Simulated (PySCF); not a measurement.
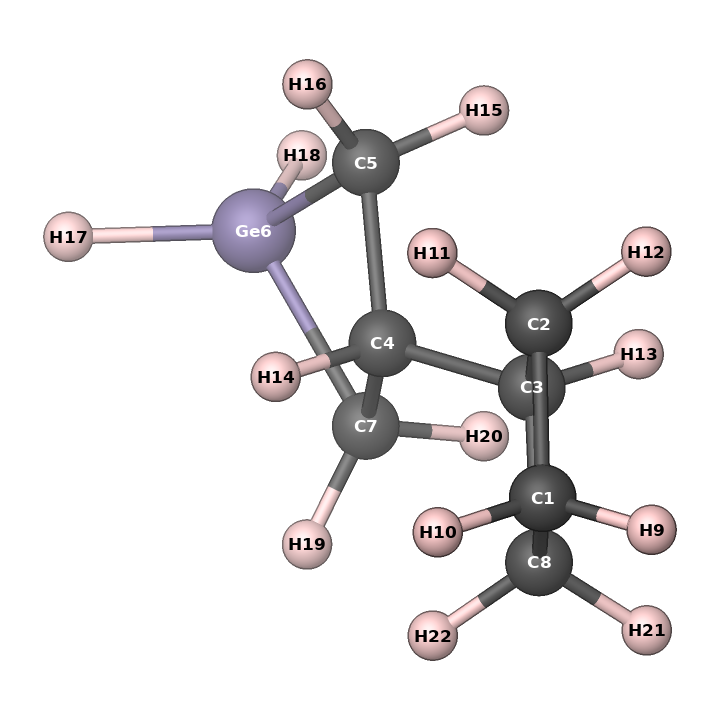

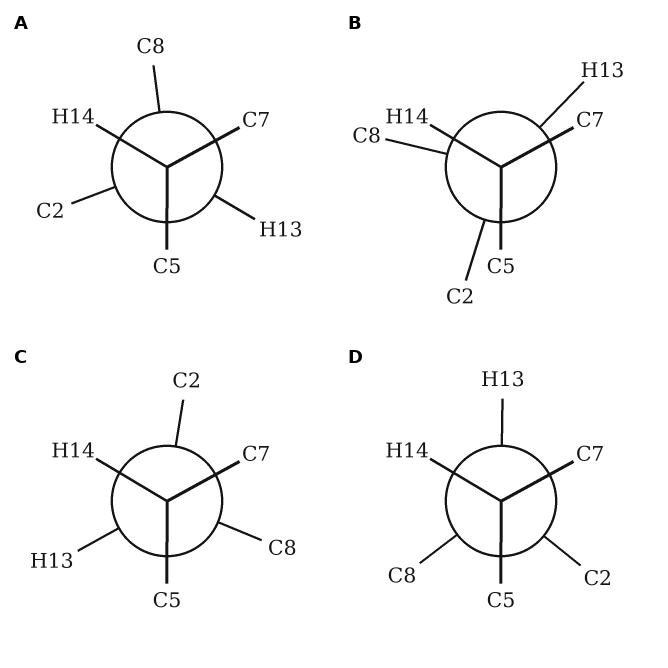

Depth is shown by fading: the farther an atom, the more it takes the colour of the background. Bonds that would overlap in a projection are set slightly apart. The geometry was computed by an optimisation with PBE0-D3(BJ)/def2-SVP. No frequency run is at hand to confirm it as a minimum.

**Which Newman projection shows the view along C4–C3, with C4 in front?**

A. The torsion angle C5–C4–C3–C2 is 69°, synclinal (gauche).

The PBE0-D3(BJ)/def2-SVP geometry optimisation behind this (22 atoms in its input) needed 14 min of wall time on one thread of Intel Xeon at 2.5 GHz, with a peak memory of 0.94 GiB. The host was shared, so the time is rough.
